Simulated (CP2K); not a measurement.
# Piperidine: bond lengths and angles

Piperidine (C₅H₁₁N), its geometry optimised with PBE in CP2K. Hydrogen atoms carry no label.

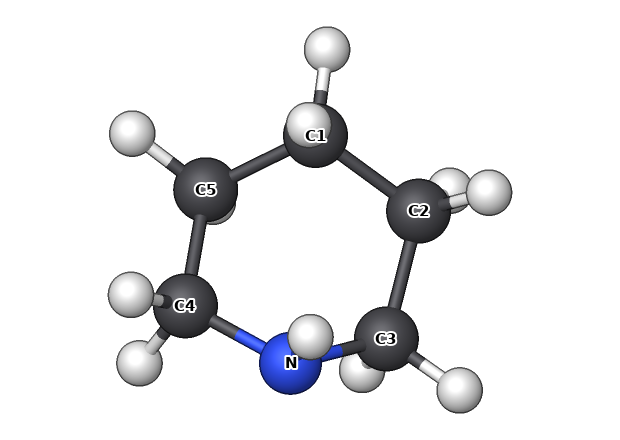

The atoms other than hydrogen don't lie in one plane. Among the bonds without hydrogen the shortest is a C–N bond with 1.468 Å, the longest a C–C bond with 1.553 Å.

| bond | length (Å) |
| --- | --- |
| C1–C2 | 1.543 |
| C1–C5 | 1.532 |
| C2–C3 | 1.553 |
| C3–N | 1.468 |
| N–C4 | 1.478 |
| C4–C5 | 1.552 |

```
   angle  degrees
C2–C1–C5    110.3
C1–C2–C3    110.9
 C2–C3–N    113.9
 C3–N–C4    111.7
 N–C4–C5    114.2
C1–C5–C4    110.1
```

Run time: 6.4 min on 2 threads of Arm Neoverse V1, shared host (CP2K, relaxation, PBE, C5H11N, 17 atoms, basis TZV2P-MOLOPT).
